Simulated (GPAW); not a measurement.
## Run report: SnNH$_{4}$F, property calculation

SnNH$_{4}$F, SMILES [NH2][SnH2][F], computed with revPBE/real-space grid, scalar-relativistic datasets (GPAW 26.7.0).

The geometry comes from this level: PBE0-D4/def2-TZVP.

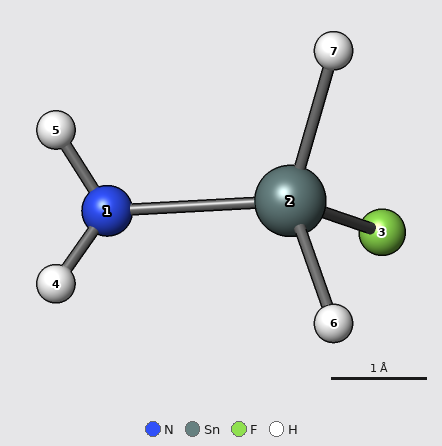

**Figure 1.** The structure as given in the input (ball-and-stick view, seen at a tilt; atoms are numbered from 1 in the order of the input). Sticks mark near contacts. Bond lengths as drawn: F–Sn 1.93 Å, H–N 1.01 Å, H–Sn 1.70 Å and N–Sn 1.99 Å.

## Input file (run.py)
```python
import numpy as np
from ase.io import read
from ase.units import Debye
from gpaw import GPAW

# Geometry
atoms = read("fh4nsn.sdf")
atoms.center(vacuum=4.5)

# Ground state
gpaw_calc = GPAW(mode="fd", xc="revPBE", symmetry="off", h=0.25, maxiter=100, txt="-")
atoms.calc = gpaw_calc

energy = atoms.get_potential_energy()
print(f"Energy                  {energy:.5f} eV")
forces = atoms.get_forces()
print("Forces (eV/Ang)")
for symbol, f in zip(atoms.symbols, forces):
    print(f'{symbol:2} {f[0]:9.4f} {f[1]:9.4f} {f[2]:9.4f}')
dipole = atoms.get_dipole_moment() / Debye
print(f"Dipole                  {np.linalg.norm(dipole):.3f} D")
homo, lumo = gpaw_calc.get_homo_lumo()
print(f"HOMO = {homo:.3f} eV")
print(f"LUMO = {lumo:.3f} eV")
print(f"Gap = {lumo - homo:.3f} eV")
```

## File fh4nsn.sdf
```

     RDKit          3D

  7  6  0  0  0  0  0  0  0  0999 V2000
   -0.8246    0.0883   -0.9430 N   0  0  0  0  0  0  0  0  0  0  0  0
    0.4977   -0.0651    0.5429 Sn  0  0  0  0  0  4  0  0  0  0  0  0
    0.2339   -1.8275    1.2724 F   0  0  0  0  0  0  0  0  0  0  0  0
   -1.5842    0.7414   -0.8296 H   0  0  0  0  0  0  0  0  0  0  0  0
   -0.4695    0.1255   -1.8857 H   0  0  0  0  0  0  0  0  0  0  0  0
    0.1131    0.9711    1.8338 H   0  0  0  0  0  0  0  0  0  0  0  0
    2.0949   -0.1018   -0.0366 H   0  0  0  0  0  0  0  0  0  0  0  0
  2  1  1  0
  3  2  1  0
  4  1  1  0
  5  1  1  0
  6  2  1  0
  7  2  1  0
M  END
$$$$
```

Run on 1 thread of AMD EPYC 7571, 12 GiB of memory available, shared host.

Run as:
```bash
python3 run.py
```

## What the program printed
```
__  _  _
 | _ |_)|_||  |
 |__||  | ||/\| - 26.7.0

units:  Angstrom and eV
cores:  1
OpenMP: False

Versions:
  Python: 3.12.14
  ASE:    3.29.0
  Numpy:  2.5.5
  Scipy:  1.18.1
  Libxc:  7.0.0

        _gpaw.cpython-312-x86_64-linux-gnu.so

Input parameters:
  mode=FD(),
  h=0.25,
  maxiter=100,
  symmetry=Symmetry(point_group=False, time_reversal=False),
  xc=XC(name='revPBE')

Diagonalizing LCAO Hamiltonian
Converting LCAO to fd mode
        .------------------------------.
       /|                              |
      / |                              |
     /  |                              |
    /   |                              |
   /    |                              |
  /     |                              |
 *      |                              |
 |      |           H                  |
 |      |                              |
 |      |                              |
 |      |          F Sn  H             |
 |      |       H N                    |
 |      |                              |
 |      |          H                   |
 |      |                              |
 |      .------------------------------.
 |     /                              /
 |    /                              /
 |   /                              /
 |  /                              /
 | /                              /
 |/                              /
 *------------------------------*

Atoms  # Å, Bohr magnetons
|   | symbol |        x |        y |        z |    initial magnetic moments |
|---|--------|----------|----------|----------|-----------------------------|
| 0 |      N | 5.259600 | 6.415800 | 5.442700 | ( 0.0000,  0.0000,  0.0000) |
| 1 |     Sn | 6.581900 | 6.262400 | 6.928600 | ( 0.0000,  0.0000,  0.0000) |
| 2 |      F | 6.318100 | 4.500000 | 7.658100 | ( 0.0000,  0.0000,  0.0000) |
| 3 |      H | 4.500000 | 7.068900 | 5.556100 | ( 0.0000,  0.0000,  0.0000) |
| 4 |      H | 5.614700 | 6.453000 | 4.500000 | ( 0.0000,  0.0000,  0.0000) |
| 5 |      H | 6.197300 | 7.298600 | 8.219500 | ( 0.0000,  0.0000,  0.0000) |
| 6 |      H | 8.179100 | 6.225700 | 6.349100 | ( 0.0000,  0.0000,  0.0000) |

Unit cell  # Å
| periodic |         x |         y |         z |   lengths |    angles |
|----------|-----------|-----------|-----------|-----------|-----------|
|       no | 12.679100 |  0.000000 |  0.000000 | 12.679100 | 90.000000 |
|       no |  0.000000 | 11.798600 |  0.000000 | 11.798600 | 90.000000 |
|       no |  0.000000 |  0.000000 | 12.719500 | 12.719500 | 90.000000 |

Number of symmetries: 1
Symmetry operations  # r_c * U_cc + t_c -> r_c
|   | kind |            matrix            |
|---|------|------------------------------|
| 0 |  E   |  1, 0, 0,  0, 1, 0,  0, 0, 1 |

BZ-sampling:
  Number of BZ points: 1
  Number of IBZ points: 1

  Monkhorst-Pack size: [1, 1, 1]
  Monkhorst-Pack shift: [0, 0, 0]

K-points  # in reciprocal-cell coordinates
|   |                                coordinates |     weight |
|---|--------------------------------------------|------------|
| 0 | (  0.00000000,   0.00000000,   0.00000000) | 1.00000000 |

Uniform wave function grid shape: (np.int64(51), np.int64(47), np.int64(51))
Spin-components: 1 (collinear spins)
Bands:           21
Projectors:      28
Spin-degeneracy: 2
Datatype:        float64

  Storage: CPU
  Wave functions: 20_537_496 bytes (20_537_496 per core)

Parallelization:
  kpt:    1
  domain: 1
  band:   1

Density:
  Valence electrons: 30.0
  Components: 1
  Grid points: [52 48 52]
  Charge: 0.0  # |e|

Potential:
  Grid points: [52 48 52]

species:
  N:
    name:    Nitrogen
    Z:       7.0
    valence: 5
    core:    2
    charge:  0.0  # [|e|]
    file:    N.revPBE.gz
    compensation charges:
      type: gauss
      rc: 0.18  # [Å]
      lmax: 2
    cutoffs:
      filter: 1.11  # [Å]
      core: 0.96  # [Å]
    projectors
    | kind |    occ | energy [eV] | rcut [Å] |
    |------|--------|-------------|----------|
    |   2s |  2.000 |     -18.619 |    0.603 |
    |   2p |  3.000 |      -7.035 |    0.529 |
    |    s |        |       8.592 |    0.603 |
    |    p |        |      20.177 |    0.529 |
    |    d |        |       0.000 |    0.577 |

    Using partial waves for N as LCAO basis

  Sn:
    name:    Tin
    Z:       50.0
    valence: 14
    core:    36
    charge:  0.0  # [|e|]
    file:    Sn.revPBE.gz
    compensation charges:
      type: gauss
      rc: 0.38  # [Å]
      lmax: 2
    cutoffs:
      filter: 2.23  # [Å]
      core: 2.35  # [Å]
    projectors
    | kind |    occ | energy [eV] | rcut [Å] |
    |------|--------|-------------|----------|
    |   5s |  2.000 |     -10.469 |    1.201 |
    |   5p |  2.000 |      -3.642 |    1.270 |
    |   4d | 10.000 |     -25.826 |    1.185 |
    |    s |        |      16.742 |    1.201 |
    |    p |        |      23.569 |    1.270 |
    |    d |        |       1.385 |    1.185 |

    Using partial waves for Sn as LCAO basis

  F:
    name:    Fluorine
    Z:       9.0
    valence: 7
    core:    2
    charge:  0.0  # [|e|]
    file:    F.revPBE.gz
    compensation charges:
      type: gauss
      rc: 0.20  # [Å]
      lmax: 2
    cutoffs:
      filter: 1.14  # [Å]
      core: 0.74  # [Å]
    projectors
    | kind |    occ | energy [eV] | rcut [Å] |
    |------|--------|-------------|----------|
    |   2s |  2.000 |     -29.933 |    0.635 |
    |   2p |  5.000 |     -11.043 |    0.635 |
    |    s |        |      -2.721 |    0.635 |
    |    p |        |      16.168 |    0.635 |
    |    d |        |       0.000 |    0.635 |

    Using partial waves for F as LCAO basis

  H:
    name:    Hydrogen
    Z:       1.0
    valence: 1
    core:    0
    charge:  0.0  # [|e|]
    file:    H.revPBE.gz
    compensation charges:
      type: gauss
      rc: 0.15  # [Å]
      lmax: 2
    cutoffs:
      filter: 0.85  # [Å]
      core: 0.53  # [Å]
    projectors
    | kind |    occ | energy [eV] | rcut [Å] |
    |------|--------|-------------|----------|
    |   1s |  1.000 |      -6.547 |    0.476 |
    |    s |        |      20.664 |    0.476 |
    |    p |        |       0.000 |    0.476 |

    Using partial waves for H as LCAO basis

Reference energy: -172266.691075  # eV

eigensolver:
  PPCG
  Converge bands: occupied
  niter=2

density mixing:
  MSR1-Mixer
  Pratt-step length: 0.05
  Maximum mixing coefficient: 0.75
  Old densities: 10
  SVD Regularization: 0.005
  Good broyden scale: 1.0
  Trust region scale: 1.0
  Backstep threshold: 4.0
  History deletion threshold: 6.0
  Fourier metric: weight=20.0, sigma=0.015

occupation numbers:
  # Zero width

FastPoissonSolver using
    Stencil: 6*3+1=19 point O(h^6) finite-difference Laplacian
    FFT axes: []
    FST axes: [np.int64(1), np.int64(0), np.int64(2)]

xc functional:
  name: revPBE with 2 nearest neighbor stencil
interpolation: tri-quintic # 5. degree polynomial

Initialization done in: 4.007 s

convergence criteria:
- Maximum [total energy] change in last 3 cyles: 0.0005 eV / valence electron
- Maximum integral of absolute [dens]ity change: 0.0001 electrons / valence electron
- Maximum integral of absolute [eigenst]ate change: 4e-08 eV^2 / valence electron
maximum number of iterations: 100

SCF iterations
|iter     |     time |      energy | eigst |  dens |
|---------|----------|-------------|-------|-------|
|iter:   1| 00:00:06 |  -34.687954 | +0.75 |       |
|iter:   2| 00:00:10 |  -33.704679 | -0.36 | -0.79 |
|iter:   3| 00:00:13 |  -30.375941 | +0.13 | -0.84 |
|iter:   4| 00:00:16 |  -30.325077 | -0.68 | -1.37 |
|iter:   5| 00:00:19 |  -30.310575 | -1.63 | -1.68 |
|iter:   6| 00:00:23 |  -30.310896c| -2.31 | -2.31 |
|iter:   7| 00:00:25 |  -30.311259c| -3.14 | -2.61 |
|iter:   8| 00:00:29 |  -30.311388c| -3.79 | -3.03 |
|iter:   9| 00:00:32 |  -30.311400c| -4.45 | -3.69 |
|iter:  10| 00:00:35 |  -30.311402c| -4.98 | -4.17c|
|iter:  11| 00:00:38 |  -30.311403c| -5.53 | -4.69c|
|iter:  12| 00:00:41 |  -30.311403c| -5.98 | -5.07c|
|iter:  13| 00:00:45 |  -30.311404c| -6.50 | -5.49c|
|iter:  14| 00:00:48 |  -30.311404c| -6.96 | -5.72c|
|iter:  15| 00:00:51 |  -30.311404c| -7.53c| -6.13c|

Converged in 15 steps
SCF loop duration: 46.941 s (3.129 s/step)
Energy contributions relative to reference atoms: (reference = -172266.691075)

Energy contributions:
  Kinetic:          43.968443
  Coulomb:         -47.359789
  Zero:              1.922286
  External:          0.000000
  Xc:              -28.842344
  Entropy:           0.000000
  Spinorbit:         0.000000
  ----------------------------
  Free energy:     -30.311404
  Extrapolated:    -30.311404

dipole moment: (0.082432, 0.675270, -0.303094)  # |e|*Ang

Fermi level: -3.732
Eigenvalues  # (at kpt = [0.000, 0.000, 0.000])
| band index |      eig [eV] | occ [0-2] |
|------------|---------------|-----------|
|          0 |       -28.078 |     2.000 |
|        ... |               |           |
|          7 |       -12.936 |     2.000 |
|          8 |       -12.038 |     2.000 |
|          9 |        -9.491 |     2.000 |
|         10 |        -9.156 |     2.000 |
|         11 |        -9.028 |     2.000 |
|         12 |        -8.178 |     2.000 |
|         13 |        -7.811 |     2.000 |
|         14 |        -6.251 |     2.000 |
|         15 |        -1.212 |     0.000 |
|         16 |        -0.998 |     0.000 |
|         17 |        -0.794 |     0.000 |
|         18 |         0.132 |     0.000 |
|         19 |         0.351 |     0.000 |
|         20 |         0.721 |     0.000 |

Gap: 5.039 eV
Transition (v -> c):
  (s=0, k=0, n=14, [0.00, 0.00, 0.00]) -> (s=0, k=0, n=15, [0.00, 0.00, 0.00])
No difference between direct/indirect transitions
vacuum-level: 0.000  # V
Energy                  -30.31140 eV

Forces  # eV/Ang
|        x |        y |        z |
|----------|----------|----------|
|  0.70086 |  2.42946 | -0.31644 |  # N    0
|  0.32398 |  0.57158 |  0.04204 |  # Sn   1
|  4.68921 | -8.79895 | -8.32367 |  # F    2
| -0.27590 |  0.10659 |  0.06303 |  # H    3
|  0.20873 |  0.16458 | -0.35308 |  # H    4
| -0.26659 |  0.34332 |  0.42995 |  # H    5
|  0.35681 | -0.20936 | -0.26630 |  # H    6

Force computation time: 0.160  # s
Forces (eV/Ang)
N     0.7009    2.4295   -0.3164
Sn    0.3240    0.5716    0.0420
F     4.6892   -8.7990   -8.3237
H    -0.2759    0.1066    0.0630
H     0.2087    0.1646   -0.3531
H    -0.2666    0.3433    0.4300
H     0.3568   -0.2094   -0.2663
Dipole                  3.577 D
HOMO = -6.251 eV
LUMO = -1.212 eV
Gap = 5.039 eV
```

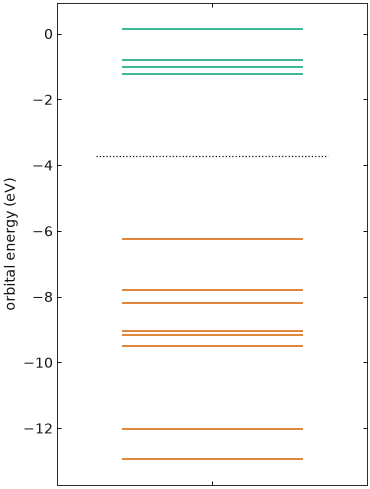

**Figure 2.** Orbital energies near the frontier; the dotted line parts filled from empty levels, and levels within 0.02 eV of each other stand side by side. Highest filled −6.25 eV, lowest empty −1.21 eV, 5.04 eV apart.

## Key numbers

| quantity | value |
| --- | --- |
| outcome | converged |
| energy relative to the program's reference atoms | −30.3114 eV |
| largest force | 12.988 eV/Å |
| HOMO | −6.25 eV |
| LUMO | −1.21 eV |
| dipole moment | 3.58 D |
| wall time | 54 s |
| peak memory | 0.45 GiB |

## Remarks

On so coarse a grid the energy depends on the position of the molecule, which gives spurious forces.
